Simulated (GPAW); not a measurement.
## STM contrast on 1T-BiSeBr monolayer

Aim: Tersoff-Hamann images of 1T-BiSeBr monolayer at several biases.

Method: GPAW, PAW setups; layer in a repeated cell with vacuum, relaxation of atoms and in-plane cell, in the first sound run; inputs show where later runs differ, in GPAW 26.7.0.

### 1. Starting point

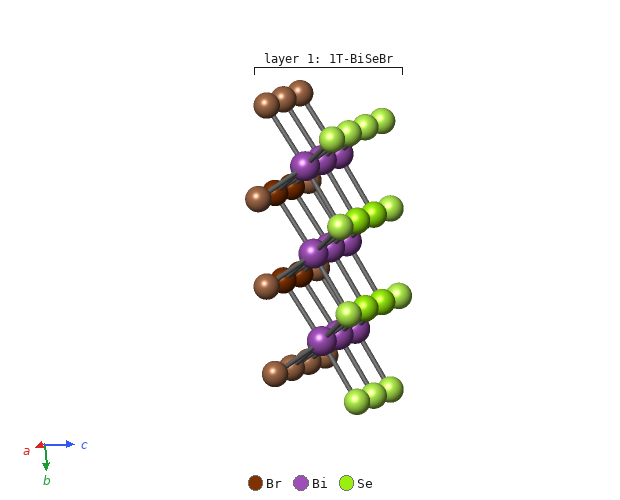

Start, viewed from the side, with the c axis across the page; bromine brown, bismuth purple, selenium green. 2×2×1 cells are drawn. Some periodic images of atoms are drawn too.

The cell holds 3 atoms: 1 Br, 1 Bi and 1 Se. Its edges and angles: a = 4.220 Å, b = 4.220 Å, c = 21.005 Å, α = 90.0°, β = 90.0°, γ = 120.0°. Vacuum lies along c.

As a file:

```cif
data_structure
_symmetry_space_group_name_H-M 'P 1'
_symmetry_Int_Tables_number 1
_cell_length_a 4.2200
_cell_length_b 4.2200
_cell_length_c 21.0051
_cell_angle_alpha 90.000
_cell_angle_beta 90.000
_cell_angle_gamma 120.000
_cell_volume 323.95
loop_
_atom_site_label
_atom_site_type_symbol
_atom_site_fract_x
_atom_site_fract_y
_atom_site_fract_z
_atom_site_occupancy
Br1 Br 0.66667 0.33333 0.42847 1
Bi2 Bi 0.00000 0.00000 0.50304 1
Se3 Se 0.33333 0.66667 0.57153 1
```

### 2. Relaxation

Forces are removed first; all later runs use this geometry.

run.py

```python
import json
import numpy as np
from ase import Atoms
from ase.filters import FrechetCellFilter
from ase.optimize import BFGS
from gpaw import GPAW, PW

slab = Atoms(
    ['Br', 'Bi', 'Se'],
    positions=[
        [2.11000, 1.21821, 9.00000],
        [0.00000, 0.00000, 10.56632],
        [-0.00000, 2.43642, 12.00513]],
    cell=[[4.22, 0.0, 0.0], [-2.11, 3.65463, 0.0], [0.0, 0.0, 21.0051]],
    pbc=[True, True, True])

slab.calc = GPAW(mode=PW(600), xc='PBE', kpts={'size': (9, 9, 1), 'gamma': True},
                 occupations={'name': 'fermi-dirac', 'width': 0.05}, nbands='160%',
                 convergence={'density': 1e-05}, maxiter=200,
                 symmetry={'tolerance': 1e-3}, txt='slab.txt')
result = {}
# The in-plane cell is free; stress needs a cell that repeats along all three vectors
path = []
opt = BFGS(FrechetCellFilter(slab, mask=[1, 1, 0, 0, 0, 1]), maxstep=0.2)
opt.attach(lambda: path.append((slab.get_potential_energy(), slab.positions.tolist(), slab.get_forces().tolist())))
result['relaxed'] = bool(opt.run(fmax=0.02, steps=45))
result['path'] = path
result['cell'] = slab.cell.tolist()
print('in-plane lattice', slab.cell.cellpar().round(4)[[0, 1, 5]])
energy = slab.get_potential_energy()
fermi = slab.calc.get_fermi_level()
v = slab.calc.get_electrostatic_potential().mean((0, 1)) - fermi
n = slab.calc.get_pseudo_density().mean((0, 1))
L = slab.cell[2, 2]
z = np.arange(len(v)) * L / len(v)
low, high = slab.positions[:, 2].min(), slab.positions[:, 2].max()
below, above = np.interp([low - 6.8, high + 6.8], z, v)
slopes = [np.interp(x, z, np.gradient(v, z)) for x in (low - 6.8, high + 6.8)]
eps = np.array([[slab.calc.get_eigenvalues(k, s) for k in range(len(slab.calc.get_ibz_k_points()))]
                for s in range(slab.calc.get_number_of_spins())]) - fermi
top, bottom = eps[eps < 0].max(), eps[eps > 0].min()
dipole = slab.get_dipole_moment()[2]
print(f'energy {energy:.4f} eV, Fermi level {fermi:.4f} eV, dipole {dipole:.5f} e A')
print(f'potential 6.8 A off the faces, from the Fermi level: lower {below:.4f} eV, upper {above:.4f} eV')
print(f'slope of the potential there: lower {slopes[0]:.5f}, upper {slopes[1]:.5f} eV/A')
print(f'nearest levels on the mesh: {top:.4f} and {bottom:.4f} eV')
print('magnetic moment', round(slab.get_magnetic_moment(), 3))
result.update(energy=energy, fermi=fermi, dipole=dipole, below=below, above=above, slopes=slopes, edges=[top, bottom],
              z=z.tolist(), v=v.tolist(), n=n.tolist(), positions=slab.positions.tolist(),
              forces=slab.get_forces(apply_constraint=False).tolist(), moments=slab.get_magnetic_moments().tolist())
json.dump(result, open('result.json', 'w'))
```

Launch:

```
$ OMP_NUM_THREADS=1 OPENBLAS_NUM_THREADS=1 python run.py
```

The program printed:

```text
Step          Energy          fmax
BFGS:    0      -11.208635        1.580291
BFGS:    1      -11.278878        1.333582
BFGS:    2      -11.440171        0.368558
BFGS:    3      -11.448125        0.243678
BFGS:    4      -11.453509        0.298883
BFGS:    5      -11.464178        0.336991
BFGS:    6      -11.478920        0.297682
BFGS:    7      -11.491593        0.175401
BFGS:    8      -11.496927        0.071902
BFGS:    9      -11.497505        0.019838
in-plane lattice [  4.1834   4.1834 120.    ]
energy -11.4975 eV, Fermi level -2.6825 eV, dipole 0.04162 e A
potential 6.8 A off the faces, from the Fermi level: lower 5.6018 eV, upper 5.5087 eV
slope of the potential there: lower 0.02363, upper 0.02362 eV/A
nearest levels on the mesh: -0.8327 and 0.7244 eV
magnetic moment 0.0
```

Wall time 7.2 min (1 thread of Arm Neoverse V2, shared host); peak memory 0.44 GiB.

Numbers from this step:

```yaml
dipole_along_the_normal: 0.04162 e·Å
levels_nearest_the_fermi_level_on_the_mesh: -0.8327, 0.7244 eV from the Fermi level
```

Electrostatic potential energy of an electron (without an applied field's), less the Fermi level, planar mean against z:

```csv
z (Å),"electrostatic potential energy of an electron (without an applied field's), less the Fermi level, planar mean (eV)"
0,5.56
1,5.58
2,5.60
3,5.63
4,5.65
5,5.67
6,5.69
7,5.57
8,2.13
9,-6.34
10,-4.11
11,-10.4
12,-9.96
13,2.16
14,5.23
15,5.41
16,5.44
17,5.46
18,5.49
19,5.51
20,5.53
```

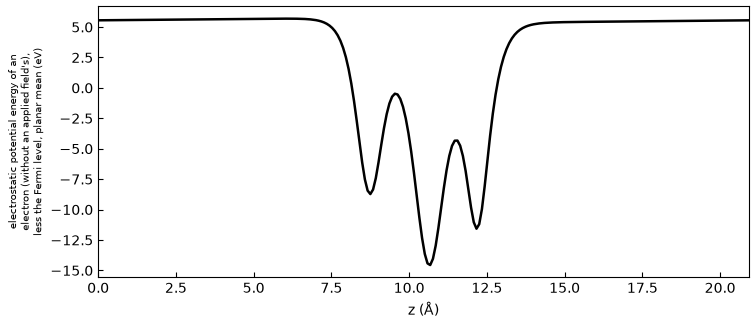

Electrostatic potential energy of an electron (without an applied field's), less the Fermi level, planar mean against z.

The pseudo valence density, planar mean oscillates, so the rows of the table below give means over windows of 2 Å about each position, cut where the curve ends. Its maxima inside the range that stand out by 2 % of the span (Å: e/Å³): 9.1: 0.291, 10.7: 0.972, 12.6: 0.249. Its minima: 9.6: 0.217, 12.3: 0.151.

Table of pseudo valence density, planar mean by z; means over each step:

```csv
z (Å),"pseudo valence density, planar mean (e/Å³)"
4,2.6e-6
6,0.00136
8,0.155
10,0.467
12,0.275
14,0.0260
16,7.4e-5
```

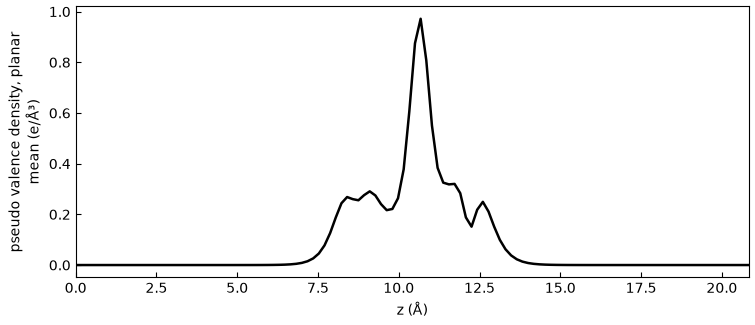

Pseudo valence density, planar mean against z.

The relaxation lowered the energy of the cell by 0.289 eV (energies extrapolated to zero smearing; the optimiser's log prints free energies). The largest force left on a free atom is 0.020 eV/Å.

### 3. The slab's potential

The work function is the vacuum plateau of the electrostatic potential less the Fermi level; a dipole layer lets the two faces have plateaus of their own.

This step: GPAW, PAW setups; slab in vacuum (GPAW 26.7.0).

The cell differs from the one that the last finished run ended in (c 21.005 → 21.466 Å).

run.py

```python
import json
import numpy as np
from ase import Atoms
from ase.dft.stm import STM
from gpaw import GPAW, PW

slab = Atoms(
    ['Br', 'Bi', 'Se'],
    positions=[
        [2.09169, 1.20764, 9.00000],
        [0.00000, -0.00000, 10.91660],
        [0.00000, 2.41528, 12.46638]],
    cell=[[4.18339, -0.0, 0.0], [-2.09169, 3.62292, 0.0], [0.0, 0.0, 21.4664]],
    pbc=[True, True, False])

slab.calc = GPAW(mode=PW(400), xc='PBE', kpts={'size': (9, 9, 1), 'gamma': True},
                 occupations={'name': 'fermi-dirac', 'width': 0.05}, nbands='160%',
                 convergence={'density': 1e-05}, maxiter=200,
                 poissonsolver={'dipolelayer': 'xy'},
                 symmetry={'tolerance': 1e-3}, txt='slab.txt')
result = {}
energy = slab.get_potential_energy()
fermi = slab.calc.get_fermi_level()
v = slab.calc.get_electrostatic_potential().mean((0, 1)) - fermi
n = slab.calc.get_pseudo_density().mean((0, 1))
L = slab.cell[2, 2]
z = np.arange(len(v)) * L / len(v)
low, high = slab.positions[:, 2].min(), slab.positions[:, 2].max()
below, above = np.interp([low - 6.8, high + 6.8], z, v)
slopes = [np.interp(x, z, np.gradient(v, z)) for x in (low - 6.8, high + 6.8)]
eps = np.array([[slab.calc.get_eigenvalues(k, s) for k in range(len(slab.calc.get_ibz_k_points()))]
                for s in range(slab.calc.get_number_of_spins())]) - fermi
top, bottom = eps[eps < 0].max(), eps[eps > 0].min()
dipole = slab.get_dipole_moment()[2]
print(f'energy {energy:.4f} eV, Fermi level {fermi:.4f} eV, dipole {dipole:.5f} e A')
print(f'potential 6.8 A off the faces, from the Fermi level: lower {below:.4f} eV, upper {above:.4f} eV')
print(f'slope of the potential there: lower {slopes[0]:.5f}, upper {slopes[1]:.5f} eV/A')
print(f'nearest levels on the mesh: {top:.4f} and {bottom:.4f} eV')
print('magnetic moment', round(slab.get_magnetic_moment(), 3))
result.update(energy=energy, fermi=fermi, dipole=dipole, below=below, above=above, slopes=slopes, edges=[top, bottom],
              z=z.tolist(), v=v.tolist(), n=n.tolist(), positions=slab.positions.tolist(),
              forces=slab.get_forces(apply_constraint=False).tolist(), moments=slab.get_magnetic_moments().tolist())

# Images need the states of the whole zone, up to time reversal
slab.calc = slab.calc.fixed_density(symmetry={'point_group': False}, txt='states.txt', nbands='250%',
                                    convergence={'bands': 'CBM+1.8'})
stm = STM(slab)
result['stm'] = []
for bias in [-2.0, -1.0, 1.5]:
    height = high + 3.5
    current = stm.get_averaged_current(bias, height)
    x, y, h = stm.scan(bias, current)
    i, f = divmod(height / L * stm.ldos.shape[2], 1)
    I = abs((1 - f) * stm.ldos[:, :, int(i)] + f * stm.ldos[:, :, int(i) + 1])
    print(f'bias {bias} V: mean current at 3.5 A {current:.4e}, corrugation {np.ptp(h):.4f} A')
    result['stm'].append(dict(bias=bias, current=current, h=(h - high).tolist(), I=I.tolist()))
json.dump(result, open('result.json', 'w'))
```

The program printed:

```text
energy -11.4415 eV, Fermi level -2.7467 eV, dipole 0.03118 e A
potential 6.8 A off the faces, from the Fermi level: lower 5.7440 eV, upper 5.3734 eV
slope of the potential there: lower -0.00001, upper 0.00001 eV/A
nearest levels on the mesh: -0.8340 and 0.7265 eV
magnetic moment 0.0
bias -2.0 V: mean current at 3.5 A 1.8968e-05, corrugation 0.5068 A
bias -1.0 V: mean current at 3.5 A 5.5125e-06, corrugation 0.4725 A
bias 1.5 V: mean current at 3.5 A 6.7239e-06, corrugation 0.1090 A
```

Wall time 86 s (1 thread); peak memory 0.46 GiB.

This step gave:

| Property | Result |
| --- | --- |
| dipole along the normal | 0.03118 e·Å |
| levels nearest the Fermi level on the mesh | -0.8340, 0.7265 eV from the Fermi level |
| upper work function | 5.373 eV |
| lower work function | 5.744 eV |
| corrugation -2 | 0.5068 Å |
| corrugation -1 | 0.4725 Å |
| corrugation 1.5 | 0.1090 Å |
| upper ionisation energy | 6.207 eV |

Table of electrostatic potential energy of an electron (without an applied field's), less the Fermi level, planar mean by z:

```csv
z (Å),"electrostatic potential energy of an electron (without an applied field's), less the Fermi level, planar mean (eV)"
0,5.56
1,5.74
2,5.74
3,5.74
4,5.74
5,5.74
6,5.74
7,5.68
8,4.18
9,-8.65
10,-1.02
11,-14.2
12,-5.66
13,-1.41
14,5.00
15,5.35
16,5.37
17,5.37
18,5.37
19,5.37
20,5.37
21,5.37
```

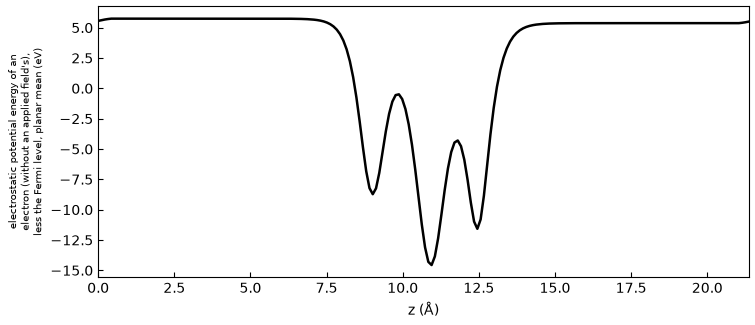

Electrostatic potential energy of an electron (without an applied field's), less the Fermi level, planar mean against z.

The pseudo valence density, planar mean oscillates, so the rows of the table below give means over windows of 1 Å about each position, cut where the curve ends. Its maxima inside the range that stand out by 2 % of the span (Å: e/Å³): 9.4: 0.288, 10.9: 0.972, 12.9: 0.249. Its minima: 9.9: 0.218, 12.5: 0.150.

Table of pseudo valence density, planar mean by z; means over each step:

```csv
z (Å),"pseudo valence density, planar mean (e/Å³)"
5,1.0e-5
6,2.4e-4
7,0.00553
8,0.105
9,0.265
10,0.273
11,0.703
12,0.289
13,0.179
14,0.0264
15,0.00142
16,7.3e-5
```

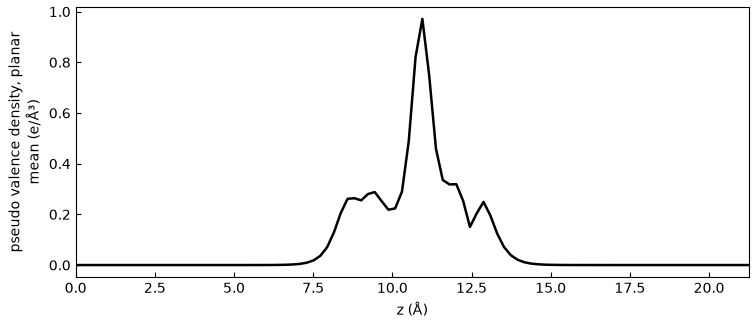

Pseudo valence density, planar mean against z.

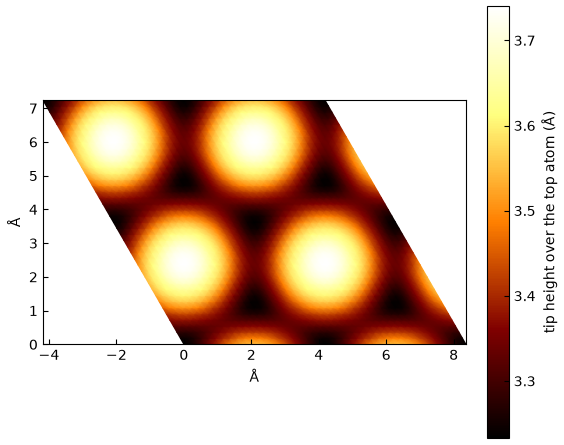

Tip height over the top atom over a1 and a2. Sample bias -2 V, constant current at the mean current 3.5 Å over the top atom. The cell is repeated, with its origin at the lower left corner.

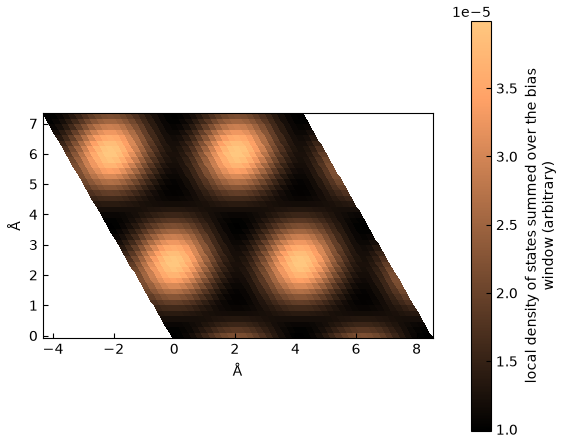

Local density of states summed over the bias window over a1 and a2. Sample bias -2 V, constant height 3.5 Å over the top atom. The cell is repeated, with its origin at the lower left corner.

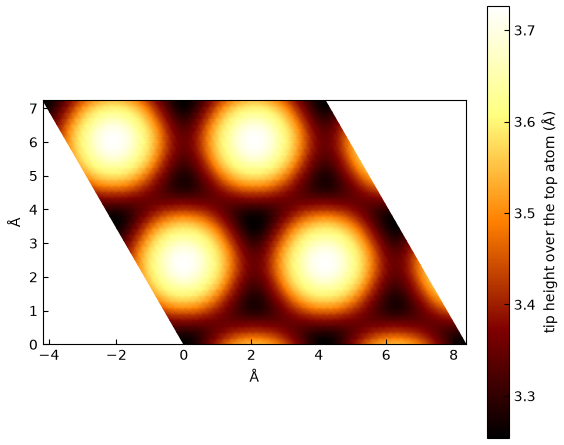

Tip height over the top atom over a1 and a2. Sample bias -1 V, constant current at the mean current 3.5 Å over the top atom. The cell is repeated, with its origin at the lower left corner.

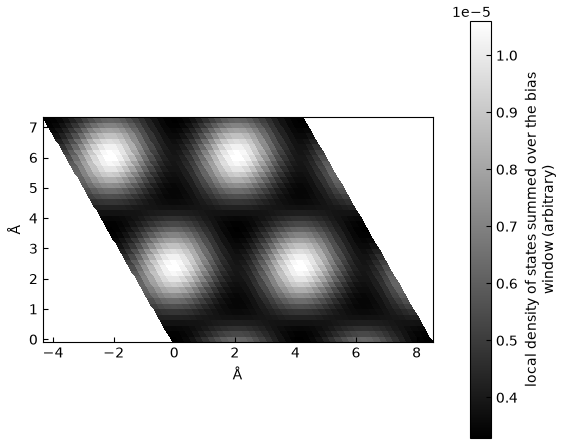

Local density of states summed over the bias window over a1 and a2. Sample bias -1 V, constant height 3.5 Å over the top atom. The cell is repeated, with its origin at the lower left corner.

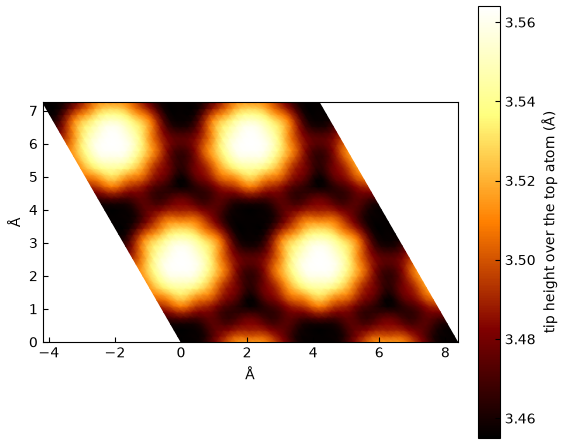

Tip height over the top atom over a1 and a2. Sample bias 1.5 V, constant current at the mean current 3.5 Å over the top atom. The cell is repeated, with its origin at the lower left corner.

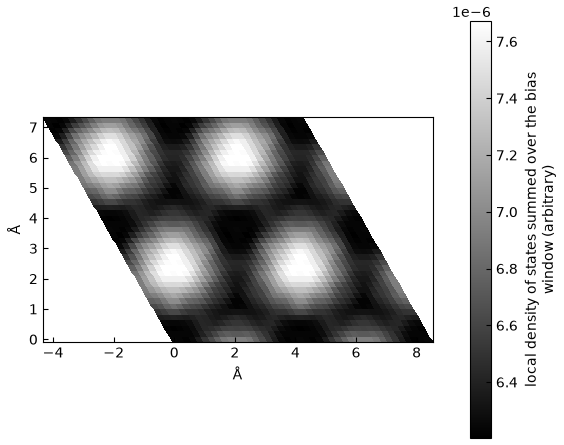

Local density of states summed over the bias window over a1 and a2. Sample bias 1.5 V, constant height 3.5 Å over the top atom. The cell is repeated, with its origin at the lower left corner.

The layer is gapped, so the Fermi level lies somewhere inside the gap, set by smearing and numerics, and these work functions are no property of the material; the band edges below the vacuum level are. The potential is flat to 1.2e-5 eV/Å where it is read, so the vacuum is wide enough.

### 4. A changed run

One more run, with changed settings.

Edit run.py of step 3 so:

```diff
@@ -3,3 +3,2 @@
 from ase import Atoms
-from ase.dft.stm import STM
 from gpaw import GPAW, PW
@@ -17,3 +16,3 @@
                  occupations={'name': 'fermi-dirac', 'width': 0.05}, nbands='160%',
-                 convergence={'density': 1e-05}, maxiter=200,
+                 convergence={'density': 1e-05}, maxiter=6,
                  poissonsolver={'dipolelayer': 'xy'},
@@ -42,16 +41,2 @@
               forces=slab.get_forces(apply_constraint=False).tolist(), moments=slab.get_magnetic_moments().tolist())
-
-# Images need the states of the whole zone, up to time reversal
-slab.calc = slab.calc.fixed_density(symmetry={'point_group': False}, txt='states.txt', nbands='250%',
-                                    convergence={'bands': 'CBM+1.8'})
-stm = STM(slab)
-result['stm'] = []
-for bias in [-2.0, -1.0, 1.5]:
-    height = high + 3.5
-    current = stm.get_averaged_current(bias, height)
-    x, y, h = stm.scan(bias, current)
-    i, f = divmod(height / L * stm.ldos.shape[2], 1)
-    I = abs((1 - f) * stm.ldos[:, :, int(i)] + f * stm.ldos[:, :, int(i) + 1])
-    print(f'bias {bias} V: mean current at 3.5 A {current:.4e}, corrugation {np.ptp(h):.4f} A')
-    result['stm'].append(dict(bias=bias, current=current, h=(h - high).tolist(), I=I.tolist()))
 json.dump(result, open('result.json', 'w'))
```

The program printed:

```text
gpaw.KohnShamConvergenceError
```

Run time: 14 s. Hardware: 1 thread; peak memory 0.23 GiB.

The run stopped without converging, so none of its numbers is a property of the system.

The fault put into the input: too few SCF iterations (maxiter = 6).

### 5. Results

| Property | Result |
| --- | --- |
| work function, upper and lower face (Fermi level placed in the gap by the smearing) | 5.373 and 5.744 eV |
| ionisation energy from the upper face (highest filled level on the mesh) | 6.21 eV |
| electron affinity from the upper face (lowest empty Kohn-Sham level on the mesh) | 4.65 eV |
| dipole along the normal | 0.0312 e Å |
| corrugation at -2 V | 0.507 Å |
| corrugation at -1 V | 0.472 Å |
| corrugation at 1.5 V | 0.109 Å |

In words: The corrugation at constant current is largest at -2 V, where the tip height varies by 0.51 Å over the cell. Negative sample bias images filled states, positive bias empty ones. The two faces differ by 0.37 eV, the step that the slab's dipole makes (e p/(ε0 A) gives 0.37 eV), so the dipole layer is needed. The levels nearest the Fermi level on the mesh lie 1.56 eV apart, so the slab is gapped there: the smearing puts the Fermi level inside the gap, and from either face the ionisation energy is the work function plus 0.83 eV. Both are Kohn-Sham levels on the mesh, and semilocal gaps are too small, so the affinity tends to come out too large and the ionisation energy too small. The images are of Tersoff-Hamann type: an s-wave tip, no tip-sample forces, heights closer than in a microscope. With elements this heavy, spin-orbit coupling can move band edges by tenths of an eV. The relaxation of atoms and cell ran in a fully periodic cell without the dipole layer, so the atoms of this polar layer felt a small spurious field. Biases count from a Fermi level whose place in the gap is arbitrary, so only their reach past the band edges has a meaning. The layer's cell and atoms come from the relaxation; spin-orbit coupling and temperature are left out.

[Logs are printed without paths, hosts, clocks, repeated set-up lines and the standing remarks that a program may print on its own settings, such as how far it seeks lower states.]

[Hosts, paths, dates, database ids (printed as entryN), source tags and the programs' standing remarks are cut or masked in the printed files.]
